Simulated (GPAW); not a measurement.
# Carbon nanotube (4, 4); one C replaced by O: one junction, three ways to compute it

The conductance of a carbon nanotube (4, 4); one C replaced by O at zero bias, for electrons of each energy, on one geometry (GPAW), by PBE and SZP basis; PBE and SZ basis; LDA and SZP basis. SZ, SZP and DZP are atomic-orbital bases of growing size. The atoms stand where they were built, without relaxation. Both spins are treated alike.

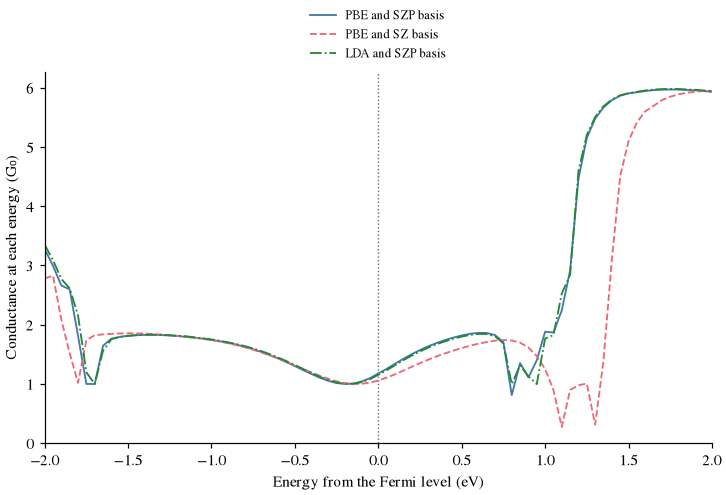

| run | conductance at the Fermi level (G₀ = 2e²/h) |
| --- | --- |
| PBE and SZP basis | 1.18 |
| PBE and SZ basis | 1.06 |
| LDA and SZP basis | 1.15 |

At the Fermi level the conductances lie within 12 % of each other. The largest difference from the first one anywhere in the window is 5.2 G₀. Peaks and dips narrower than the step between energies can be missed or misdrawn.

Measured cost of this study's runs, whether or not they are used above (GPAW, transmission, C191O, 192 atoms, k-mesh 1×1×3, transverse mesh 1×1), all on 1 thread of Intel Xeon 6975P-C (Granite Rapids), shared host:

| level | basis | wall time |
| --- | --- | --- |
| PBE, LCAO | szp(dzp) | 24 min |
| PBE, LCAO | sz(dzp) | 4.9 min |
| LDA, LCAO | szp(dzp) | 24 min |
